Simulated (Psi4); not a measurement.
# C2H3AlF2 (SMILES C=[CH][Al]([F])[F]), step by step

Wanted: a geometry optimisation (PBE-D3(BJ)/def2-SVP), then the harmonic vibrations of C2H3AlF2. 

The results are computed with Psi4 1.11.

**1. The system as given**

C2H3AlF2 has 8 atoms, charge 0, and is taken as a singlet. SMILES: `C=[CH][Al]([F])[F]`. The shape is that of a PBE0-D4/def2-TZVP optimisation. The run starts from this shape.

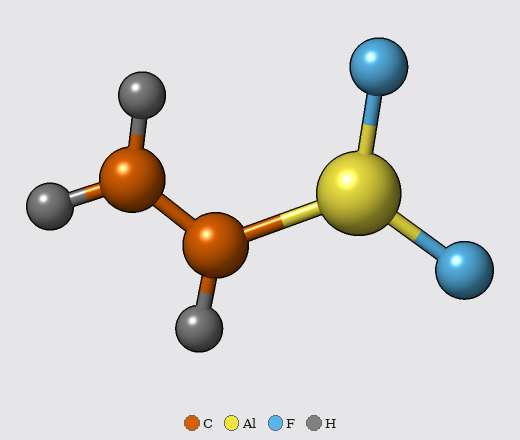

Viewed from a chosen angle; carbon orange, aluminium yellow, fluorine blue, hydrogen grey.

**2. A geometry optimisation at PBE-D3(BJ)/def2-SVP (density fitting) (run 1)**

c2h3alf2.xyz

```xyz
8
C2H3AlF2
C      0.445300     0.001300     1.323800
C     -0.228200    -0.569400     0.322600
Al    -0.280600     0.251400    -1.407900
F     -1.090500    -0.401900    -2.677800
F      0.509600     1.669800    -1.660300
H      0.981300     0.938700     1.198400
H      0.494600    -0.438800     2.317600
H     -0.739400    -1.508200     0.528100
```

c2h3alf2.py

```python
import psi4

psi4.set_memory('1600 MB')
psi4.set_num_threads(1)
psi4.set_output_file('psi4.out', False)

with open('c2h3alf2.xyz') as f:
    atoms = ''.join(f.readlines()[2:])
mol = psi4.geometry('0 1\n' + atoms + '')

psi4.set_options({
    'basis': 'def2-SVP',
    'reference': 'rks',
    'geom_maxiter': 60,
})

e_tot = psi4.optimize("pbe-d3bj2b", molecule=mol)
print('E =', round(e_tot, 9))
mol.save_xyz_file('final.xyz', False)
```

The run is started by

```sh
$ python c2h3alf2.py
```

psi4.out:

```text
[...]
  Running in c1 symmetry.
[...]
  Nuclear repulsion =  202.225490550391129
[...]
  Multiplicity = 1
[...]
  Nalpha       = 23
  Nbeta        = 23
[...]
    Number of basis functions: 89
[...]
   @DF-RKS iter   1:  -519.08875140803775   -3.48095e-01   1.07580e-02 DIIS/ADIIS
[...]
   @DF-RKS iter   8:  -519.53692599527130   -1.36424e-12   1.30616e-09 DIIS
[...]
    Orbital Energies [Eh]
    ---------------------
    Doubly Occupied:
       1A    -55.409677     2A    -24.224510     3A    -24.223985
       4A     -9.928856     5A     -9.908924     6A     -3.963450
       7A     -2.573842     8A     -2.568144     9A     -2.565304
      10A     -1.016777    11A     -1.009183    12A     -0.690689
      13A     -0.515941    14A     -0.426867    15A     -0.401393
      16A     -0.372344    17A     -0.366532    18A     -0.346391
      19A     -0.340970    20A     -0.329860    21A     -0.322352
      22A     -0.279711    23A     -0.268308
[...]
  @DF-RKS Final Energy:  -519.53692599527130
   => Energetics <=
    Nuclear Repulsion Energy =            199.5817499642334667
    One-Electron Energy =               -1117.7022041087293474
    Two-Electron Energy =                 449.7203619794018437
    DFT Exchange-Correlation Energy =     -51.1319782535346690
    Empirical Dispersion Energy =          -0.0048555766425940
    VV10 Nonlocal Energy =                  0.0000000000000000
    Total Energy =                       -519.5369259952713037
[...]
 Multipole Moments:
 ------------------------------------------------------------------------------------
     Multipole            Electronic (a.u.)      Nuclear  (a.u.)        Total (a.u.)
 ------------------------------------------------------------------------------------
 L = 1.  Multiply by 2.5417464519 to convert [e a0] to [Debye]
 Dipole X            :         -1.4270642            1.5085998            0.0815356
 Dipole Y            :          2.0681585           -2.3950387           -0.3268802
 Dipole Z            :         -8.4158405            9.2623215            0.8464809
 Magnitude           :                                                    0.9110591
[...]
  -Total Gradient:
     Atom            X                  Y                   Z
    ------   -----------------  -----------------  -----------------
       1       -0.000042953276    -0.000026796047    -0.000021062361
       2       -0.000138855517     0.000038597392    -0.000044749990
       3        0.000242584929    -0.000266076789    -0.000073166719
       4       -0.000272388190    -0.000152892256    -0.000088701587
       5       -0.000153845079     0.000030388516    -0.000182161807
       6       -0.000085339247    -0.000050508735    -0.000131416755
       7        0.000007587971     0.000038974362    -0.000185676720
       8       -0.000042495301     0.000013111599    -0.000113313029
[...]
    Final optimized geometry and variables:
    Molecular point group: c1
    Full point group: C1
    Geometry (in Angstrom), charge = 0, multiplicity = 1:
    C            0.617040018918    -0.248221466580     2.392250344957
    C           -0.066659169938    -0.833034908691     1.382752607082
    AL          -0.115253742772    -0.005184618937    -0.357983496265
    F           -0.938963245440    -0.656287750573    -1.656495749787
    F            0.689032423600     1.440541303683    -0.604165986764
    H            1.159219489631     0.704318947028     2.255363223325
    H            0.671117872036    -0.688515020295     3.404798032728
    H           -0.586629783854    -1.786547486228     1.590971554650
[...]
```

On the terminal:

```text
Optimizer: Optimization complete!
E = -519.536925995
```

Run time: 75 s. Hardware: 1 thread of Intel Xeon at 2.50GHz (Skylake/Cascade Lake), shared host; peak memory 0.64 GiB.

The path in brief:

```
step  energy from the first frame kept (eV)  largest force (eV/Å)
   0                                 0.0000                0.9440
   1                                -0.0517                0.2435
   2                                -0.0534                0.0560
   3                                -0.0535                0.0145
   4                                -0.0535                0.0189
```

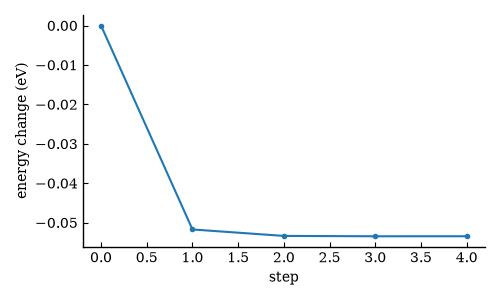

Energy along the run.

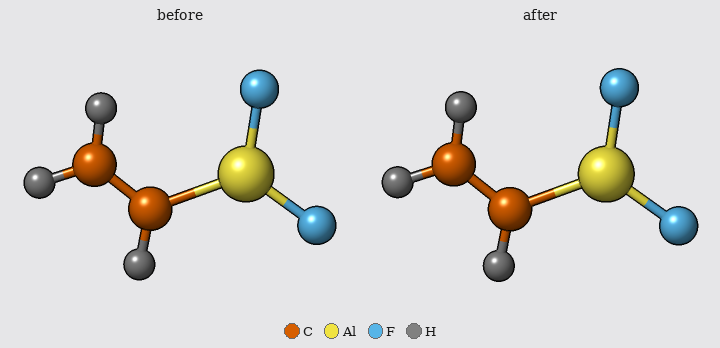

Before and after, at one scale.

After the run. Bond lengths: C1–C2 1.352 Å, C2–Al3 1.928 Å, Al3–F4 1.670 Å, Al3–F5 1.673 Å, C1–H6 1.105 Å, C1–H7 1.105 Å, C2–H8 1.106 Å. Angles: C1–C2–Al3 120.1°, C2–Al3–F4 123.2°, C2–Al3–F5 119.5°, F4–Al3–F5 117.4°, C1–C2–H8 118.0°, Al3–C2–H8 121.9°, C2–C1–H6 121.9°, C2–C1–H7 122.4°, H6–C1–H7 115.7°.

**3. The harmonic vibrations at PBE-D3(BJ)/def2-SVP (density fitting) (run 2)**

calc.dat

```
memory 1600 MB

molecule geom {
  0 1
  C      0.451177     0.002185     1.342578
  C     -0.232523    -0.582629     0.333081
  Al    -0.281117     0.245222    -1.407656
  F     -1.104827    -0.405881    -2.706168
  F      0.523169     1.690948    -1.653838
  H      0.993356     0.954725     1.205691
  H      0.505255    -0.438109     2.355126
  H     -0.752493    -1.536141     0.541300
  units angstrom
}

set globals {
  reference                  rks
  t                          298.15
  rotational_symmetry_number 1
}

frequency('pbe-d3(bj)/def2-SVP')
print_variables()
```

The run is started by

```sh
$ psi4 calc.dat calc.out -n 1
```

calc.out, shortened:

```text
[...]
  Running in c1 symmetry.
[...]
  Nuclear repulsion =  199.581732942896366
[...]
  Multiplicity = 1
[...]
  Nalpha       = 23
  Nbeta        = 23
[...]
    Number of basis functions: 89
[...]
   @DF-RKS iter   1:  -519.10254564435502   -4.19268e-01   1.05982e-02 ADIIS/DIIS
[...]
   @DF-RKS iter  13:  -519.53692420864695   -6.82121e-13   8.75527e-10 DIIS
[...]
  @DF-RKS Final Energy:  -519.53692420864695
   => Energetics <=
    Nuclear Repulsion Energy =            199.5768677183021111
    One-Electron Energy =               -1117.6931086496495027
    Two-Electron Energy =                 449.7156733550235117
    DFT Exchange-Correlation Energy =     -51.1315012545882084
    Empirical Dispersion Energy =          -0.0048553777348870
    VV10 Nonlocal Energy =                  0.0000000000000000
    Total Energy =                       -519.5369242086469512
[...]
 Multipole Moments:
[...]
  -Total Gradient:
     Atom            X                  Y                   Z
    ------   -----------------  -----------------  -----------------
       1       -0.000033106046     0.000412417523    -0.000979418037
       2       -0.000266581968    -0.000148059897     0.000084362060
       3        0.000210909059    -0.000306119458    -0.000067802880
       4       -0.000268103585    -0.000146860998    -0.000091469093
       5       -0.000153561898     0.000023608955    -0.000174680240
       6       -0.000076113809    -0.000052967753    -0.000128532753
       7        0.000060660485    -0.000337584503     0.000810461656
       8        0.000040317900     0.000181044813    -0.000293217995
[...]
  ==> Harmonic Vibrational Analysis <==
[...]
  Freq [cm^-1]                 84.0684             102.4858            233.9016
[...]
  IR activ [km/mol]             0.7057              1.6875             30.0254
[...]
  Freq [cm^-1]                 238.9223            309.0151            463.2832
[...]
  IR activ [km/mol]            35.0555             16.9902             69.0980
[...]
  Freq [cm^-1]                 586.8139            819.4609            918.2699
[...]
  IR activ [km/mol]             4.2192             144.0337            84.4313
[...]
  Freq [cm^-1]                 966.6721            967.9222           1020.4616
[...]
  Freq [cm^-1]                1220.1646           1371.7853           1600.3004
[...]
  Freq [cm^-1]                3039.9429           3072.8644           3132.0289
[...]
```

On the terminal:

```text
Warning: used thermodynamics relations inappropriate for low-frequency modes: ['84.0684' '102.4858' '233.9016' '238.9223' '309.0151' '463.2832'
 '586.8139']
```

Wall time 11 min (1 thread of Intel Xeon at 2.50GHz (Skylake/Cascade Lake), shared host); peak memory 0.63 GiB.

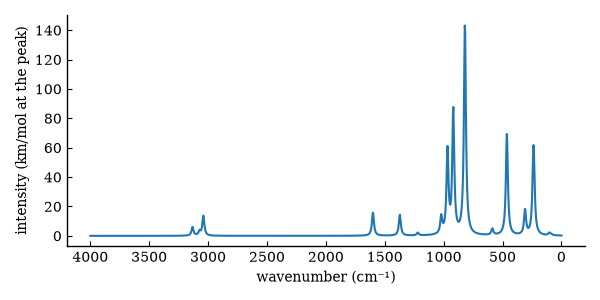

Harmonic infrared spectrum, unscaled, lines broadened by 10 cm⁻¹.

**4. Summary of results**

| quantity | value |
| --- | --- |
| run 1, PBE-D3(BJ)/def2-SVP: total energy at the end | -519.53693 Eh |
| run 1, PBE-D3(BJ)/def2-SVP: dipole moment | 2.32 D |
| run 1, PBE-D3(BJ)/def2-SVP: HOMO energy | -7.30 eV |
| run 1, PBE-D3(BJ)/def2-SVP: LUMO energy | -2.21 eV |
| run 1, PBE-D3(BJ)/def2-SVP: HOMO–LUMO gap | 5.09 eV |
| run 1, PBE-D3(BJ)/def2-SVP: dispersion energy | -12.75 kJ/mol |
| run 2, PBE-D3(BJ)/def2-SVP: lowest harmonic wavenumber | 84 cm⁻¹ |
| run 2, PBE-D3(BJ)/def2-SVP: highest harmonic wavenumber | 3132 cm⁻¹ |
| run 2, PBE-D3(BJ)/def2-SVP: zero-point energy | 120.5 kJ/mol |
| run 2, PBE-D3(BJ)/def2-SVP: ideal-gas entropy at 298.15 K (symmetry number 1 as used) | 80.3 cal/(mol K) |

The optimisation (run 1, PBE-D3(BJ)/def2-SVP) took 5 steps and changed the energy by -0.053 eV. All 18 modes (run 2, PBE-D3(BJ)/def2-SVP) are real, so the shape is a minimum at this level.
